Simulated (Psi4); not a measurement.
# Run report: CHF$_{2}$, single-point calculation

System: CHF$_{2}$, multiplicity 2, SMILES F[CH]F.
Method: CASSCF/aug-cc-pVDZ, ROHF (Psi4 1.11).

The geometry comes from this level: PBE0-D4/def2-TZVP.

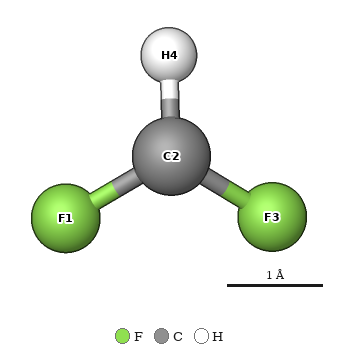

The structure (ball-and-stick view, seen on its broad side; atoms are numbered from 1 in the order of the input).

The input (chf2.dat)
```
memory 1600 mb

molecule {
  0 2
  F     -1.208200     0.264600    -0.141700
  C      0.038600     0.063400     0.244400
  F      0.433100    -1.166800    -0.029600
  H      0.736500     0.838700    -0.073100
  symmetry c1
}

set {
  basis               aug-cc-pVDZ
  reference           rohf
  puream              true
  scf_type            df
  restricted_docc     [11]
  active              [4]
  mcscf_type          df
  mcscf_maxiter       80
  mcscf_r_convergence 0.0001
  mcscf_e_convergence 1e-06
  nat_orbs            true
  maxiter             150
}

e, wfn = energy("casscf", return_wfn=True)
```

Machine: 1 thread of Intel Xeon @ 2.50GHz (Skylake/Cascade Lake), 16 GiB of memory available, shared host.

Launched with:
```bash
psi4 -n 1 chf2.dat chf2.out
```

Output
```
Psi4 1.11 release

   => Loading Basis Set <=

    Name: AUG-CC-PVDZ
    Role: ORBITAL
    Keyword: BASIS

         ---------------------------------------------------------
                                   SCF
                             ROHF Reference
                        1 Threads,   1525 MiB Core
         ---------------------------------------------------------

  ==> Geometry <==

    Molecular point group: c1
    Full point group: C1

    Geometry (in Angstrom), charge = 0, multiplicity = 2:

       Center              X                  Y                   Z               Mass
    ------------   -----------------  -----------------  -----------------  -----------------
         F           -0.943122127750     0.569166390647    -0.133949753383    18.998403162730
         C            0.303677872250     0.367966390647     0.252150246617    12.000000000000
         F            0.698177872250    -0.862233609353    -0.021849753383    18.998403162730
         H            1.001577872250     1.143266390647    -0.065349753383     1.007825032230

  Running in c1 symmetry.

  Rotational constants: A =      2.26478  B =      0.36994  C =      0.32283 [cm^-1]
  Rotational constants: A =  67896.54118  B =  11090.50301  C =   9678.14717 [MHz]
  Nuclear repulsion =   70.538268333855825

  Charge       = 0
  Multiplicity = 2
  Electrons    = 25
  Nalpha       = 13
  Nbeta        = 12

  ==> Algorithm <==

  SCF Algorithm Type is DF.
  DIIS enabled.
  MOM disabled.
  Fractional occupation disabled.
  Guess Type is SAD.
  Energy threshold   = 1.00e-08
  Density threshold  = 1.00e-08
  Integral threshold = 1.00e-12

  ==> Primary Basis <==

  Basis Set: AUG-CC-PVDZ
    Blend: AUG-CC-PVDZ
    Number of shells: 32
    Number of basis functions: 78
    Number of Cartesian functions: 84
    Spherical Harmonics?: true
    Max angular momentum: 2

   => Loading Basis Set <=

    Name: (AUG-CC-PVDZ AUX)
    Role: JKFIT
    Keyword: DF_BASIS_SCF

  ==> Integral Setup <==

  DFHelper Memory: AOs need 0.015 GiB; user supplied 1.118 GiB.
  SCF_SUBTYPE=INCORE selected. In-core MEM_DF algorithm will be used.
  Using in-core AOs.

  ==> MemDFJK: Density-Fitted J/K Matrices <==

    J tasked:                   Yes
    K tasked:                   Yes
    wK tasked:                   No
    Memory [MiB]:              1144
    Algorithm:                 Core
    Schwarz Cutoff:           1E-12
    Mask sparsity (%):       0.0000
    Fitting Condition:        1E-10

   => Auxiliary Basis Set <=

  Basis Set: (AUG-CC-PVDZ AUX)
    Blend: AUG-CC-PVDZ-JKFIT
    Number of shells: 96
    Number of basis functions: 290
    Number of Cartesian functions: 338
    Spherical Harmonics?: true
    Max angular momentum: 3

  Minimum eigenvalue in the overlap matrix is 8.8743288657E-04.
  Reciprocal condition number of the overlap matrix is 1.3754337836E-04.
    Using symmetric orthogonalization.

  ==> Pre-Iterations <==

  SCF Guess: Superposition of Atomic Densities via on-the-fly atomic UHF (no occupation information).

   -------------------------
    Irrep   Nso     Nmo
   -------------------------
     A         78      78
   -------------------------
    Total      78      78
   -------------------------

  ==> Iterations <==

                           Total Energy        Delta E     RMS |[F,P]|

   @DF-ROHF iter SAD:  -236.64773888856078   -2.36648e+02   0.00000e+00
   @DF-ROHF iter   1:  -237.24698739790168   -5.99249e-01   2.95116e-03 DIIS
   @DF-ROHF iter   2:  -237.28062028046955   -3.36329e-02   1.73108e-03 DIIS
   @DF-ROHF iter   3:  -237.29291758370826   -1.22973e-02   3.81085e-04 DIIS
   @DF-ROHF iter   4:  -237.29406168148674   -1.14410e-03   7.21580e-05 DIIS
   @DF-ROHF iter   5:  -237.29410867989233   -4.69984e-05   1.79966e-05 DIIS
   @DF-ROHF iter   6:  -237.29411171976861   -3.03988e-06   4.87914e-06 DIIS
   @DF-ROHF iter   7:  -237.29411196882225   -2.49054e-07   2.32324e-06 DIIS
   @DF-ROHF iter   8:  -237.29411203684904   -6.80268e-08   9.33534e-07 DIIS
   @DF-ROHF iter   9:  -237.29411204938080   -1.25318e-08   2.27358e-07 DIIS
   @DF-ROHF iter  10:  -237.29411205005889   -6.78085e-10   7.63969e-08 DIIS
   @DF-ROHF iter  11:  -237.29411205013761   -7.87281e-11   2.49115e-08 DIIS
   @DF-ROHF iter  12:  -237.29411205014574   -8.12861e-12   6.90582e-09 DIIS
  Energy and wave function converged.

  ==> Post-Iterations <==

    Orbital Energies [Eh]
    ---------------------

    Doubly Occupied:

       1A    -26.349882     2A    -26.349861     3A    -11.417743
       4A     -1.699136     5A     -1.637543     6A     -0.950707
       7A     -0.800083     8A     -0.788373     9A     -0.745916
      10A     -0.683995    11A     -0.658180    12A     -0.619044

    Singly Occupied:

      13A     -0.141366

    Virtual:

      14A      0.036533    15A      0.089074    16A      0.090786
      17A      0.097470    18A      0.166399    19A      0.241831
      20A      0.260050    21A      0.268318    22A      0.273211
      23A      0.286147    24A      0.316827    25A      0.331286
      26A      0.355683    27A      0.357410    28A      0.455749
      29A      0.475942    30A      0.506694    31A      0.522433
      32A      0.527307    33A      0.587860    34A      0.618778
      35A      0.662238    36A      0.705992    37A      0.771569
      38A      0.830553    39A      0.905566    40A      0.949548
      41A      1.081056    42A      1.383782    43A      1.395493
      44A      1.424566    45A      1.449616    46A      1.450472
      47A      1.460154    48A      1.473432    49A      1.600422
      50A      1.660270    51A      1.669328    52A      1.698903
      53A      1.779364    54A      1.825987    55A      1.829772
      56A      1.857185    57A      1.996554    58A      2.013610
      59A      2.185541    60A      2.194776    61A      2.223439
      62A      2.331083    63A      2.349169    64A      2.597300
      65A      2.621567    66A      2.820479    67A      3.380404
      68A      3.578172    69A      4.882094    70A      4.896069
      71A      4.906357    72A      4.922178    73A      4.947565
      74A      4.978122    75A      4.999925    76A      5.039256
      77A      5.053809    78A      5.188473

    Final Occupation by Irrep:
              A
    DOCC [    12 ]
    SOCC [     1 ]
    NA   [    13 ]
    NB   [    12 ]

  @DF-ROHF Final Energy:  -237.29411205014574

   => Energetics <=

    Nuclear Repulsion Energy =             70.5382683338558252
    One-Electron Energy =                -469.8165918854123220
    Two-Electron Energy =                 161.9842115014107549
    Total Energy =                       -237.2941120501457135

Computation Completed

Properties will be evaluated at   0.000000,   0.000000,   0.000000 [a0]

Properties computed using the SCF density matrix

 Multipole Moments:

 ------------------------------------------------------------------------------------
     Multipole            Electronic (a.u.)      Nuclear  (a.u.)        Total (a.u.)
 ------------------------------------------------------------------------------------

 L = 1.  Multiply by 2.5417464519 to convert [e a0] to [Debye]
 Dipole X            :         -0.7422301            1.1700179            0.4277878
 Dipole Y            :         -0.8550391            1.3482436            0.4932045
 Dipole Z            :         -0.0518523            0.0857107            0.0338584
 Magnitude           :                                                    0.6537579

 ------------------------------------------------------------------------------------

	total time  =          1 seconds =       0.02 minutes
  Constructing Basis Sets for MCSCF...

   => Loading Basis Set <=

    Name: (AUG-CC-PVDZ AUX)
    Role: JKFIT
    Keyword: DF_BASIS_SCF

         ---------------------------------------------------------
                Multi-Configurational Self-Consistent Field
                            (a 'D E T C I' module)

         ---------------------------------------------------------

Warning: iopen=0,opentype!=closed. Making iopen=1

   ==> Parameters <==

    EX LEVEL       =        3      H0 BLOCKSIZE  =     1000
    VAL EX LEVEL   =        0      H0 GUESS SIZE =     1000
    H0COUPLINGSIZE =        0      H0 COUPLING   =       NO
    MAXITER        =       12      NUM PRINT     =       20
    NUM ROOTS      =        1      ICORE         =        1
    PRINT LVL      =        1      FCI           =      YES
    R CONV         = 1.00e-07      MIXED         =      YES
    E CONV         = 1.00e-06      MIXED4        =      YES
    R4S            =       NO      REPL OTF      =       NO
    DIAG METHOD    =      SEM      FOLLOW ROOT   =        0
    PRECONDITIONER = DAVIDSON      UPDATE        = DAVIDSON
    S              =   0.5000      Ms0           =       NO
    GUESS VECTOR   =  H0BLOCK      OPENTYPE      = HIGHSPIN
    COLLAPSE SIZE  =        1      HD AVG        = EVANGELISTI
    MAX NUM VECS   =       13      REF SYM       =     AUTO
    IOPEN        =      YES

    EX ALLOW       =  1  1  1
    STATE AVERAGE  =  0(1.00)

   ==> CI Orbital and Space information <==

   ------------------------------------
               Space    Total     A
   ------------------------------------
                 Nso       78    78
                 Nmo       78    78
               Ndocc       12    12
               Nsocc        1     1
   ------------------------------------
               MCSCF Spaces
   ------------------------------------
         Frozen DOCC        0     0
     Restricted DOCC       11    11
              Active        4     4
     Restricted UOCC       63    63
         Frozen UOCC        0     0
   ------------------------------------

   ==> Setting up CI strings <==

    There are 6 alpha and 4 beta strings
    The CI space requires 24 (2.40E+01) determinants and 1 blocks

   ==> Setting up DF-MCSCF integrals <==

  DFHelper Memory: AOs need 0.015 GiB; user supplied 1.192 GiB.
  SCF_SUBTYPE=INCORE selected. In-core MEM_DF algorithm will be used.
  Using in-core AOs.

  ==> MemDFJK: Density-Fitted J/K Matrices <==

    J tasked:                   Yes
    K tasked:                   Yes
    wK tasked:                   No
    Memory [MiB]:              1220
    Algorithm:                 Core
    Schwarz Cutoff:           1E-12
    Mask sparsity (%):       0.0000
    Fitting Condition:        1E-10

   => Auxiliary Basis Set <=

  Basis Set: (AUG-CC-PVDZ AUX)
    Blend: AUG-CC-PVDZ-JKFIT
    Number of shells: 96
    Number of basis functions: 290
    Number of Cartesian functions: 338
    Spherical Harmonics?: true
    Max angular momentum: 3

  DFHelper Memory: AOs need 0.015 GiB; user supplied 1.192 GiB.
  SCF_SUBTYPE=INCORE selected. In-core MEM_DF algorithm will be used.
  Using in-core AOs.

   ==> Starting DF-MCSCF iterations <==

           Iter         Total Energy       Delta E   Orb RMS    CI RMS  NCI NORB
   @DF-MCSCF  1:   -237.294126359971   -1.4310e-05  1.13e-05  3.79e-14    1    1  Initial CI
      Warning! Maxstep = 2.51, scaling to 0.50
   @DF-MCSCF  2:   -237.296660593222   -2.5342e-03  4.09e-04  2.08e-09    8    1  TS
   @DF-MCSCF  3:   -237.304448041205   -7.7874e-03  8.02e-04  5.44e-08    7    1  TS
   @DF-MCSCF  4:   -237.312312405005   -7.8644e-03  9.62e-04  1.09e-07    7    1  TS, DIIS
   @DF-MCSCF  5:   -237.315272115586   -2.9597e-03  5.81e-04  2.26e-07    7    1  TS, DIIS
   @DF-MCSCF  6:   -237.316006047395   -7.3393e-04  2.60e-04  2.06e-07    7    1  TS, DIIS
   @DF-MCSCF  7:   -237.316111566788   -1.0552e-04  1.11e-04  1.17e-07    7    1  TS, DIIS
   @DF-MCSCF  8:   -237.316135472996   -2.3906e-05  5.16e-05  5.91e-08    7    1  TS, DIIS
   @DF-MCSCF  9:   -237.316136691814   -1.2188e-06  1.85e-05  2.17e-08    7    1  TS, DIIS
   @DF-MCSCF 10:   -237.316136856235   -1.6442e-07  9.02e-06  7.06e-09    7    1  TS, DIIS

          @DF-MCSCF has converged!

   @DF-MCSCF Final Energy: -237.316136856235374

   Computing CI Natural Orbitals

   ==> Starting CI iterations <==

    H0 Block Eigenvalue = -237.31613686

    Simultaneous Expansion Method (Block Davidson Method)
    Using 1 initial trial vectors

     Iter   Root       Total Energy       Delta E      C RMS

   @CI  0:     0   -237.316136856235   -3.5811E+00   1.2210E-13
    Warning: Norm of correction (root 0) is < 1.0E-13
   @CI  1:     0   -237.316136856235   4.4409E-16   2.2011E-14 c

   ==> Energetics <==

    SCF energy =         -237.294112050145714
    Total MCSCF energy = -237.316136856235374

   ==> MCSCF root 0 information <==

    MCSCF Root 0 energy =  -237.316136856235318

   Active Space Natural occupation numbers:

         A   1.977996         A   0.999607         A   0.017115
         A   0.005282

   The 20 most important determinants:

    *   1    0.994190  (    0,    0)  12AX 13AA
    *   2    0.086582  (    2,    2)  13AA 14AX
    *   3    0.051356  (    4,    3)  13AA 15AX
    *   4   -0.026014  (    1,    2)  12AA 14AX
    *   5    0.017943  (    1,    1)  12AA 13AB 14AA
    *   6    0.016871  (    2,    1)  13AX 14AA
    *   7    0.008978  (    0,    2)  12AA 13AA 14AB
    *   8    0.008965  (    2,    0)  12AB 13AA 14AA
    *   9    0.001927  (    0,    1)  12AA 13AX
    *  10   -0.001841  (    3,    3)  12AA 15AX
    *  11   -0.000838  (    1,    0)  12AX 14AA
    *  12    0.000405  (    5,    3)  14AA 15AX
    *  13    0.000001  (    4,    1)  13AX 15AA
    *  14    0.000000  (    3,    1)  12AA 13AB 15AA
    *  15    0.000000  (    5,    0)  12AB 14AA 15AA
    *  16    0.000000  (    0,    3)  12AA 13AA 15AB
    *  17    0.000000  (    4,    0)  12AB 13AA 15AA
    *  18    0.000000  (    3,    2)  12AA 14AB 15AA
    *  19   -0.000000  (    1,    3)  12AA 14AA 15AB
    *  20   -0.000000  (    4,    2)  13AA 14AB 15AA

Properties will be evaluated at   0.000000,   0.000000,   0.000000 [a0]

Properties computed using the CASSCF density matrix

 Multipole Moments:

 ------------------------------------------------------------------------------------
     Multipole            Electronic (a.u.)      Nuclear  (a.u.)        Total (a.u.)
 ------------------------------------------------------------------------------------

 L = 1.  Multiply by 2.5417464519 to convert [e a0] to [Debye]
 Dipole X            :         -0.7399758            1.1700179            0.4300421
 Dipole Y            :         -0.8519123            1.3482436            0.4963312
 Dipole Z            :         -0.0449142            0.0857107            0.0407965
 Magnitude           :                                                    0.6579858

 ------------------------------------------------------------------------------------

    Psi4 run time: 0:00:01.53
```

Results in brief

| quantity | value |
| --- | --- |
| outcome | converged |
| total energy | −237.316137 hartree |
| SCF energy | −237.294112 hartree |
| CASSCF energy | −237.316137 hartree |
| correlation energy | −0.022025 hartree |
| basis functions | 78 |
| wall time | 2.9 s |
| peak memory | 0.2 GiB |

Remarks

The record of the run, not the program, notes: active space taken by orbital order; may be a local solution.
